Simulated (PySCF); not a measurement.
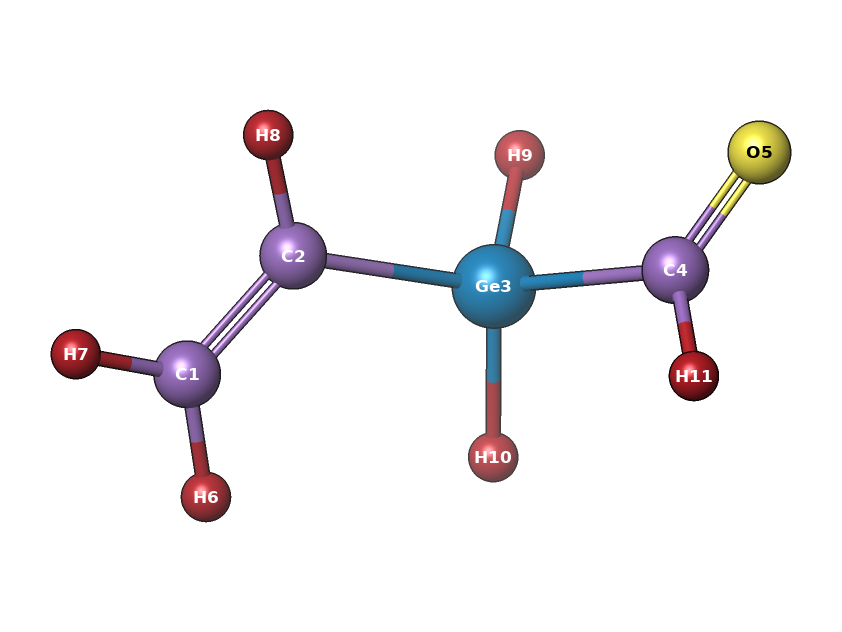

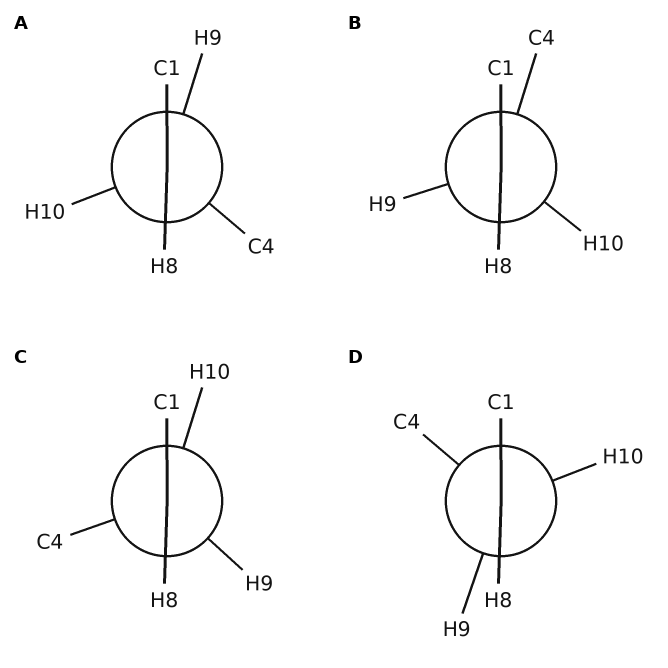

Distant atoms are faded towards the background colour. Bonds that would overlap in a projection are set slightly apart. The computed structure is the end point of a PBE0-D3(BJ)/def2-SVP optimisation. No frequency run is at hand to confirm it as a minimum.

Question: Which Newman projection shows the view along C2–Ge3, with C2 in front?

Answer: C. The torsion angle C1–C2–Ge3–C4 is −109°, anticlinal.

Run time: the PBE0-D3(BJ)/def2-SVP geometry optimisation behind this (11 atoms in its input) took 66 s of wall time on one thread of Arm Neoverse V1, with a peak memory of 0.49 GiB. The host was shared with other jobs.
